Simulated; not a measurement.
**BF2 (SMILES F[B]F): methods side by side**

The species is BF2 (3 atoms), meant as a doublet with charge 0. As SMILES, `F[B]F`. The coordinates come from a PBE0-D4/def2-TZVP relaxation.

```xyz
3

F     0.5131   -1.0443    0.1600
B     0.2790    0.2405    0.1813
F    -0.8029    0.7389   -0.3546
```

Each level gives the energy change with the B2–F3 bond stretched from 1.306 to 3.265 Å (eV). The values are calculated.

| level | kind | program | value (eV) | less FCI/STO-3G | CPU time (all runs) |
| --- | --- | --- | --- | --- | --- |
| U-wB97M-V/STO-3G | range-separated hybrid | unnamed code | 5.16 | +1.27 | 36 s |
| U-wB97X/STO-3G | range-separated hybrid | unnamed code | 5.16 | +1.27 | 20 s |
| UB2PLYP/STO-3G | double hybrid | unnamed code | 4.81 | +0.92 | 4.2 s |
| UBCCD(T)/STO-3G | coupled cluster or CI | unnamed code | 3.88 | -0.01 | 1 s |
| UCCSD(T)/STO-3G | coupled cluster or CI | unnamed code | 3.88 | -0.01 | 0.81 s |
| UCCSDT(Q)/STO-3G | coupled cluster or CI | unnamed code | 3.89 | 0.00 | 5.8 s |
| UCCSDT/STO-3G | coupled cluster or CI | unnamed code | 3.90 | +0.01 | 2.5 s |
| UCCSDTQ/STO-3G | coupled cluster or CI | unnamed code | 3.89 | 0.00 | 2.7 min |
| FCI/STO-3G | exact in the basis | unnamed code | 3.89 | 0.00 | 1.5 s |

FCI/STO-3G is exact within its basis and frozen core, so for wave-function methods in that basis the difference is their error; functionals converge differently with the basis, so for them it is only a difference. The first shape isn't each level's own minimum. The values span 3.88 to 5.16 eV. All rows use very small basis sets, so even the best lies far from the true value. CPU times are rough (shared hosts): they show what a rung costs within a factor of a few.

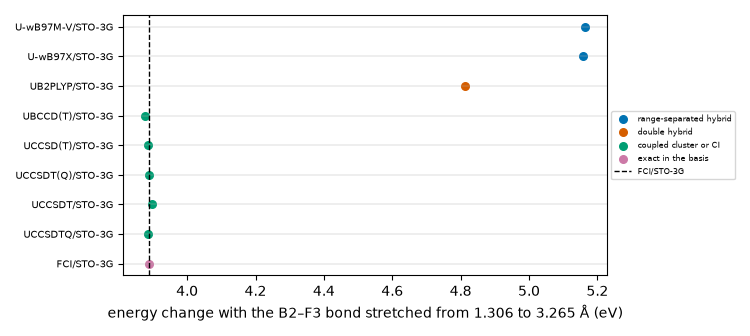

The values of the table, level by level.

Hardware used for the timed runs behind this: one thread of Intel Xeon Platinum 8488C (Sapphire Rapids). The machines were shared, and the program was a development build.
